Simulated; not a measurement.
Run report: Mg, single-point calculation

System: Mg (1 atom in the cell).
Method: DFT, PBEsol, all-electron LAPW, no spin polarisation.

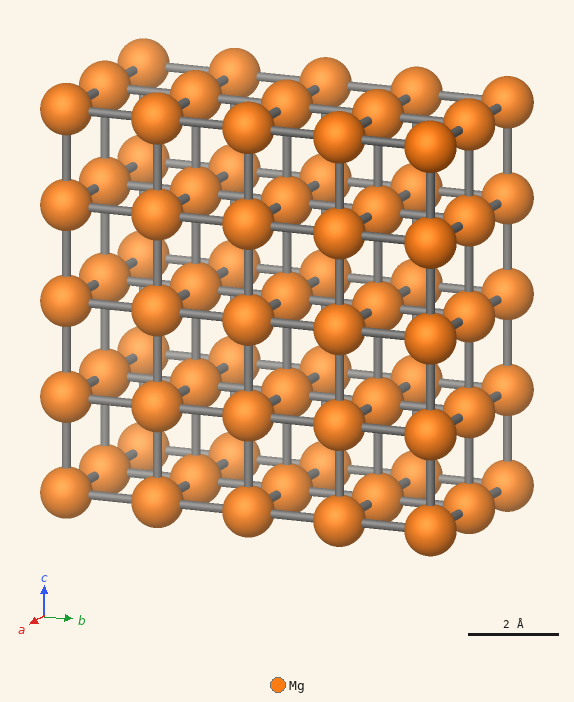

*The structure (ball-and-stick view of the cell of the calculation, repeated 2 × 4 × 4, seen slightly off an axis). An atom can appear more than once, as a periodic image.*

The input:
```yaml
crystal:
  lattice:
    - [2.2090762199, 0.0, 0.0]
    - [0.0, 2.2090762199, 0.0]
    - [0.0, 0.0, 2.2090762199]
  atoms:
    - { symbol: Mg, position: [0.0, 0.0, 0.0] }
kpoints:
  mp_grid: { grid: [13, 13, 13] }
  band_path:
    path:
      - [0.0, 0.0, 0.0]
      - [0.0, 0.5, 0.0]
      - [0.5, 0.5, 0.0]
      - [0.0, 0.0, 0.0]
      - [0.5, 0.5, 0.5]
      - [0.0, 0.5, 0.0]
      - [0.5, 0.5, 0.5]
      - [0.5, 0.5, 0.0]
    npoints: 8
scf:
  occupations: { method: gaussian, width: 0.025 }
  convergence: { dr2_threshold: 1.0e-11 }
hamiltonian:
  xc: pbesol
  pseudopotentials: { kind: all_electron, lapw: { basis_error: 0.001 } }
output:
  forces: true
  stress: true
  eigenvalues: true
  populations: true
```

Machine: 1 thread of Intel Xeon (Granite Rapids), 32 GiB of memory available, shared host.

Launched with:
```bash
dft run input.yaml --threads 1 --pin off --max-ram 2048MiB --backend cpu --events-out ev --progress --plain --runs-dir out
```

The program's output:
```
Mg: projections on atomic orbitals take those of the free atom 1s2 2s2 2p6 3s2, of charge +0.00 (hamiltonian.pseudopotentials.projection_atoms)
LAPW: plane waves up to 8.724 Å⁻¹, error target 1.0e-3 eV per atom; small_component_spin mean_spin; Mg in spheres of 1.105 Å, 10 of its electrons in bands, Dirac shells [] (how accurate: hamiltonian.pseudopotentials.lapw.basis_error, Limitations)
Engine: dft, x86_64-unknown-linux-gnu
Pseudopotentials: kind: all_electron
Pseudopotential: Mg, LAPW, valence charge 10, lapw/all_electron/scalar/gaussian/Mg, Koelling and Harmon's equation, gaussian nucleus
Functional definition: PBEsol
  exchange = pbesol_x
  correlation = pbesol_c
Crystal: 1 atoms, lattice volume = 10.780 Å³
Basis set: ecut = 289.9512202687108 eV, 123 PW (Γ), exchange–correlation at level 2
Bands: 9, of which v1, the nominal top of the filled ones, is band 5 counted from 1 (4 counted from 0)
Symmetry: 48 space group operations
Space group: Pm-3m (ITA 221), of the structure as read, at distance tolerance 2.2e-5 Å
k-points: 84 of 2197
Non-local potential: Mg, projectors of the file, none
Initial density: superposition of atomic densities (chi_scale 0.1, normalization cell)
Initial wavefunctions: plane waves of lowest kinetic energy (no species holds an atomic orbital)
Functional: x = pbesol(κ = 0.804, μ = 0.12345679012345678), c = pbesol(β = 0.046)
iter 1 solved again at ethr=9.46e-4 eV; its pass at ethr=1.00e-1 eV (dr2=9.46e-2 eV) is discarded
SCF iter   1: F=—  HF=-5436.412155 eV  |F-HF|=—  |Δ(HF+E_count)|=         —  Δρ=3.01e-2  dr2=9.46e-2  ethr=9.46e-4  ⟨swp⟩=2.4  Hψ=5622  notcnv=0
preconditioner: auto → none  [insulator: Δε(μ)=0.033 eV  Ē_g=15.454 eV  σ=0.025 eV  W_gap=0.62  n_scr=0 (ndim 8)  ℏωp=16.0 eV  f_vac=0.000  D(μ)=1.03/eV (n_scr^D=18)  ε∞_Penn≈2.1]
SCF iter   2: F=—  HF=-5436.360223 eV  |F-HF|=—  |Δ(HF+E_count)|=   5.19e-2  Δρ=1.20e-2  dr2=1.45e-2  ethr=9.46e-4  ⟨swp⟩=2.0  Hψ=2184  notcnv=0
iter 3 solved again at ethr=4.10e-7 eV; its pass at ethr=1.45e-4 eV (dr2=4.10e-5 eV) is discarded
SCF iter   3: F=—  HF=-5436.351164 eV  |F-HF|=—  |Δ(HF+E_count)|=   9.06e-3  Δρ=8.33e-4  dr2=4.12e-5  ethr=4.10e-7  ⟨swp⟩=2.4  Hψ=3761  notcnv=0
SCF iter   4: F=—  HF=-5436.351098 eV  |F-HF|=—  |Δ(HF+E_count)|=   6.57e-5  Δρ=2.54e-4  dr2=3.26e-6  ethr=4.10e-7  ⟨swp⟩=2.1  Hψ=1861  notcnv=0
SCF iter   5: F=—  HF=-5436.351103 eV  |F-HF|=—  |Δ(HF+E_count)|=   4.95e-6  Δρ=2.59e-5  dr2=6.33e-8  ethr=3.26e-8  ⟨swp⟩=2.0  Hψ=1848  notcnv=0
SCF iter   6: F=—  HF=-5436.351103 eV  |F-HF|=—  |Δ(HF+E_count)|=   2.60e-9  Δρ=1.53e-6  dr2=2.18e-10  ethr=6.33e-10  ⟨swp⟩=2.0  Hψ=1848  notcnv=0
SCF iter   7: F=-5436.351103 eV  HF=-5436.351103 eV  |F-HF|=2.73e-12  |Δ(HF+E_count)|=  5.68e-10  Δρ=1.84e-7  dr2=3.60e-12  ethr=2.18e-12  ⟨swp⟩=2.8  Hψ=1941  notcnv=0
SCF 1 converged in 7 iterations: F = -5436.351103 eV  dr2 = 3.60e-12
NSCF: frozen V_eff on 57 k-points
SCF converged after 7 iterations
Free energy (F): -5436.351103 eV
Harris-Foulkes:  -5436.351103 eV  (|F-HF|=2.73e-12)
Internal energy: -5436.350861 eV  (E = F + TS)
E sigma→0 (E₀):  -5436.350982 eV
Entropy (-TS):   -0.000242 eV (-0.242 meV/atom)
Fermi energy:    14.331441 eV
--- Per-component energies (eV) ---
  E_band       = -279.204547
  E_kinetic    = 5465.906893
  E_xc         = -440.052963
  E_electrostatic = -10462.204791  (all electrons and nuclei)
  E_smearing   = -0.000242  (= −TS)
  E_closure    = 0.000000  (closes the sum)
  E_atoms      = -5437.931191  (free atoms, spherical and without spin; not in F)
  Σ components = -5436.351103   (vs F -5436.351103, Δ=0.00e0)
  Basis errors (estimates in eV, not in F): energy 3.7e-4 per atom: plane waves 3.4e-4 (1.9e-4 summed), levels above the bands 0.0e0, relativity 4.0e-9, radial functions 3.0e-5, core shells 1.2e-12; eigenvalues (radial functions only) 6.7e-6; not estimated: angular momenta, meshes, grids; target (lapw.basis_error) 1.0e-3; muffin-tin radii Mg 1.105 Å
--- Forces (eV/Å), atoms counted from 1 ---
  atom   1  Mg     0.00000000     0.00000000     0.00000000
  max |Σ_I F_I| component: 1.64e-32 eV/Å
--- Stress (GPa, compression-positive) ---
      118.921322      -0.000000       0.000000
       -0.000000     118.921322       0.000000
        0.000000       0.000000     118.921322
  P = ⅓ Tr σ = 118.9213 GPa (1189.213 kbar)
--- Band table (eV; the first three rows and the last of 84) ---
  k-point 0: bands = ["-62.2965", "-28.8692", "-28.8692", "-28.8692", "3.2406", "25.7145", "25.7145", "32.5102", "32.5102"]
  k-point 1: bands = ["-62.2904", "-28.9077", "-28.8659", "-28.8659", "3.4282", "24.6060", "25.8772", "32.5957", "32.5957"]
  k-point 2: bands = ["-62.2735", "-29.0139", "-28.8568", "-28.8568", "3.9850", "22.2354", "26.3600", "32.8482", "32.8482"]
  k-point 83: bands = ["-61.9987", "-29.3150", "-29.3129", "-29.3129", "19.6550", "20.8558", "20.8558", "24.8349", "25.0022"]
--- Löwdin populations: 1 site ---
  site symbol       q [e]
     0     Mg     11.4294
  spilling = 0.047551 (of n_electrons = 12.000000)
```

File populations.tsv:
```
# site	symbol	l	j	q
# orbitals = lowdin
# n_electrons = 12.000000
# spilling = 0.047551
# projection_atom_Mg: 1s2 2s2 2p6 3s2
0	Mg	0_1S	-	1.999797
0	Mg	0_2S	-	1.982866
0	Mg	0_3S	-	1.449024
0	Mg	1_2P	-	5.997703
```

Key numbers:

```tsv
quantity	value
outcome	converged
space group (tolerance 0.01 Å)	Pm-3m (221)
electrons in bands (core shells apart)	10
free energy	−5436.3511 eV
Fermi energy	14.331 eV
pressure	118.92 GPa
largest force (length of the vector)	under 0.001 eV/Å
wall time	2.8 s
peak memory	0.26 GiB
```

Notes:

Settings chosen away from the usual ones: scf.occupations.method = "gaussian", scf.occupations.width = 0.025, scf.convergence.dr2_threshold = 1e-11. The cell is under a pressure of 119 GPa at this level, so it is not at its equilibrium volume.
